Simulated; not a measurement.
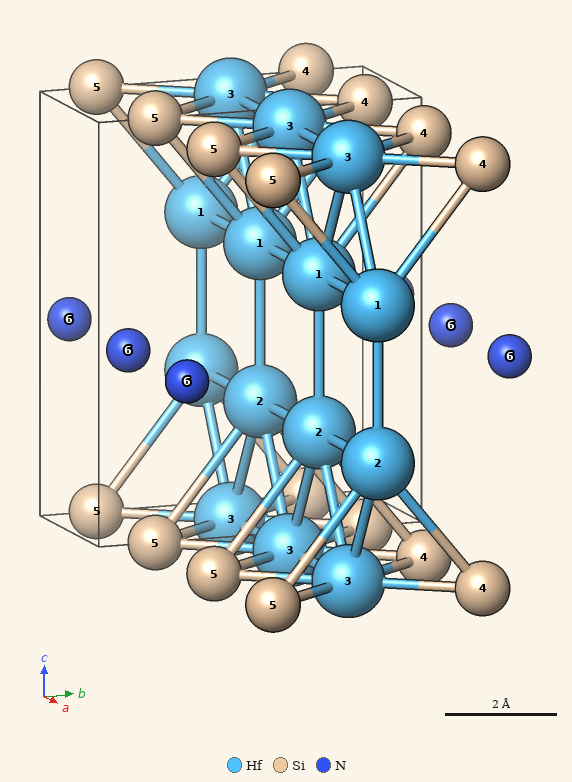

Figure 1. The input geometry (ball-and-stick view of the cell of the calculation, repeated 3 × 1 × 1, seen at an oblique angle; atoms are numbered from 1 in the order of the input). An atom can appear more than once, as a periodic image.

## Run report: Hf₃Si₂N, single-point calculation

- system: Hf₃Si₂N (Pmmm, 6 atoms in the cell)
- method: DFT, PBE, plane waves, PAW, no spin polarisation

The structure was made by a generator, so it may or may not be a known phase. The run did not end well. Figures and captions count atoms from 1; the log counts them from 0 in places.

**Input file**
```yaml
crystal:
  lattice:
    - [2.9851101277, 0.0, 0.0]
    - [0.0, 6.27893746, 0.0]
    - [0.0, 0.0, 7.8758286592]
  atoms:
    - { symbol: Hf, position: [0.0, 0.5, 0.6861655814] }
    - { symbol: Hf, position: [0.0, 0.5, 0.3138344186] }
    - { symbol: Hf, position: [0.5, 0.5, 0.0] }
    - { symbol: Si, position: [0.0, 0.8247972949, 0.0] }
    - { symbol: Si, position: [0.0, 0.1752027051, 0.0] }
    - { symbol: "N", position: [0.5, 0.0, 0.5] }
basis:
  ecutwfc: 420
kpoints:
  mp_grid: { grid: [12, 6, 6] }
hamiltonian:
  xc: pbe
scf:
  occupations: { method: gaussian, width: 0.1 }
  max_iter: 5
output:
  forces: true
  eigenvalues: true
  stress: true
```

Hardware: 1 thread of Intel Xeon @ 2.50GHz (Skylake/Cascade Lake), 189 GiB of memory available, shared host.

Command:
```bash
dft run input.yaml --threads 1 --pin off --max-ram 2560MiB --backend cpu --events-out ev --progress --plain --runs-dir out
```

**What the program printed**
```
Engine: dft, x86_64-unknown-linux-gnu
Pseudopotentials: kind: paw
Pseudopotential: Hf, paw, valence charge 26, recommended cutoff 420 eV (normal), Hf.paw
Pseudopotential: Si, paw, valence charge 4, recommended cutoff 420 eV (normal), Si.paw
Pseudopotential: N, paw, valence charge 5, recommended cutoff 420 eV (normal), N.paw
Functional definition: PBE
  parameter kappa = 0.804
  parameter beta = 0.06672455060314922
  exchange = pbe_x(kappa = kappa, mu = beta*pi^2/3)
  correlation = pbe_c(beta = beta)
Crystal: 6 atoms, lattice volume = 147.619 Å³
Basis set: ecut = 420 eV, 2863 PW (Γ), exchange–correlation on 40×90×108 points (8 copies of the dense FFT grid, shifted against one another)
Bands: 55, of which v1, the nominal top of the filled ones, is band 46 counted from 1 (45 counted from 0)
Symmetry: 8 space group operations
Space group: Pmmm (ITA 47), of the structure as read, at distance tolerance 5.3e-5 Å
k-points: 112 of 432
Non-local potential: Hf, projectors of the file, l = 0: 3, l = 1: 2, l = 2: 2, l = 3: 3
Non-local potential: Si, projectors of the file, l = 0: 2, l = 1: 2, l = 2: 2
Non-local potential: N, projectors of the file, l = 0: 2, l = 1: 2, l = 2: 1
PAW form: soft (Blöchl's): semilocal exchange-correlation on the pseudo side does not see the compensation charge
PAW one-centre angular grid: Hf, 590 points (default); XC on 64 Gauss nodes
PAW one-centre angular grid: Si, 110 points (default); XC on 64 Gauss nodes
PAW one-centre angular grid: N, 110 points (default); XC on 64 Gauss nodes
Initial density: superposition of atomic densities (neutral atoms: chi_scale 0, normalization atom), corrected by the library's trained network
Initial wavefunctions: pseudopotential atomic-orbital guess
Functional: x = pbe(κ = 0.804, μ = 0.2195149727645171), c = pbe(β = 0.06672455060314922)
SCF iter   1: F=—  HF=-48810.744890 eV  |F-HF|=—  |Δ(HF+E_count)|=         —  Δρ=1.75e-2  dr2=1.31e0  ethr=1.77e-3  ⟨swp⟩=5.6  Hψ=21137  notcnv=0
preconditioner: auto → LDOS  [metal: Δε(μ)=0.002 eV  Ē_g=10.441 eV  σ=0.100 eV  W_gap=0.01  n_scr=40 (ndim 8)  ℏωp=25.0 eV  f_vac=0.100  D(μ)=4.38/eV (n_scr^D=26)  β→1.0]
SCF iter   2: F=—  HF=-48810.684355 eV  |F-HF|=—  |Δ(HF+E_count)|=   6.05e-2  Δρ=8.71e-3  dr2=1.38e-1  ethr=1.44e-3  ⟨swp⟩=2.1  Hψ=7949  notcnv=0  defer=194
SCF iter   3: F=—  HF=-48810.675302 eV  |F-HF|=—  |Δ(HF+E_count)|=   9.05e-3  Δρ=2.06e-3  dr2=1.39e-2  ethr=1.52e-4  ⟨swp⟩=6.2  Hψ=44906  notcnv=0
SCF iter   4: F=—  HF=-48810.673867 eV  |F-HF|=—  |Δ(HF+E_count)|=   1.43e-3  Δρ=5.78e-4  dr2=6.31e-4  ethr=1.53e-5  ⟨swp⟩=5.0  Hψ=36913  notcnv=0
SCF iter   5: F=—  HF=-48810.673845 eV  |F-HF|=—  |Δ(HF+E_count)|=   2.28e-5  Δρ=2.33e-4  dr2=9.77e-5  ethr=6.93e-7  ⟨swp⟩=4.0  Hψ=32823  notcnv=0
```

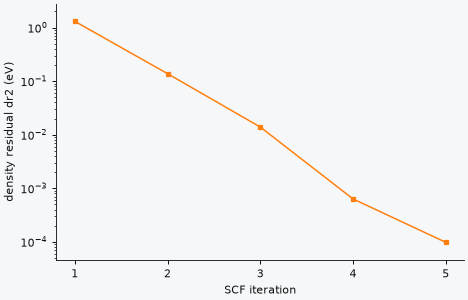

Figure 2. Convergence of the self-consistent field: density residual dr2 against the SCF iteration. The residual is still falling at the last step (down to 10⁻⁴), so the run was stopped before it got there.

```
Error: did not converge after 5 iterations: dr2 = 9.77e-5 (threshold 1.00e-7), under the density mixer `msr1`, which `scf.mixing.algorithm: auto` chose by the deck's other keys (type `scf.mixing.algorithm: msr1` to keep it); raise `scf.max_iter`, which need not help a stalled SCF, or adjust the mixing (`scf.mixing`) or, under a smearing, its width (`scf.occupations.width`, in either direction: another width is another result); this SCF holds its density and magnetisation to the symmetry operations that it keeps, and cannot end on a state that breaks one of them: if the state sought breaks one, re-run with `crystal.symmetry.detect: false`, without `crystal.symmetry.time_reversal: true`, on a non-collinear deck whose state breaks time reversal, with `crystal.symmetry.time_reversal: false` beside it (there exact exchange or a DFT+U term alone can polarise the run; a magnetic state wants starting moments), where the deck allows it (that run may end on another state, and need not converge either); this run sums exchange and correlation on more points than the dense box has (`basis.xc_grid`), where a deck that converges on the dense box may not converge: try another level (where the key is left out runs that use forces, runs that use the stress, dielectric runs by a finite field, finite-displacement phonons, runs of phonons.displacement_patterns under a GGA or a meta-GGA, phonons by method: dfpt, dielectric runs by the response, runs on support functions, runs on PAW files under a meta-GGA or a hybrid on one, runs at kind: all_electron or under a hybrid on a GGA, runs under a text's formulas of a gradient, and runs on PAW files that evaluate rPW86 or Becke's exchange or LYP's correlation can take a finer level, which can go by the root key accuracy; a number is taken as typed), or, where it is served, `1`, the dense box, on which forces and the stress change with where the atoms sit on the grid; a lower level also moves a field's Born charges, by the response (dielectric, § Limitations, in the input reference) or by a finite field; under a meta-GGA, try another mixer (`scf.mixing.algorithm: anderson` or `broyden`); mind that the stability of the state on which such a run converges can go unchecked at the default of `scf.lower_state_search`; see `basis.xc_grid`, Limitations — the other mixer that `auto` picks from is left to try (`scf.mixing.algorithm: broyden`); it can need more iterations, either can converge an SCF that the other leaves open, and the two can end on different states; the input reference at `scf.mixing.algorithm` says more, and from which start to try it
```

**What the run reported**

```json
{"quantity": "outcome", "value": "not converged"}
{"quantity": "space group (tolerance 0.01 Å)", "value": "Pmmm (47)"}
{"quantity": "wall time", "value": "84 s"}
{"quantity": "peak memory", "value": "0.8 GiB"}
```

**What went wrong**

This input holds a deliberate fault: too few SCF iterations. The cap is below what the field needs. The run did not converge: “did not converge after 5 iterations: dr2 = 9.77e-5 (threshold 1.00e-7), under the density mixer `msr1`, which `scf.mixing.algorithm: auto` chose by the deck's other keys (type `scf.mixing.algorithm: msr1` to keep it) …” Its last values are not results.
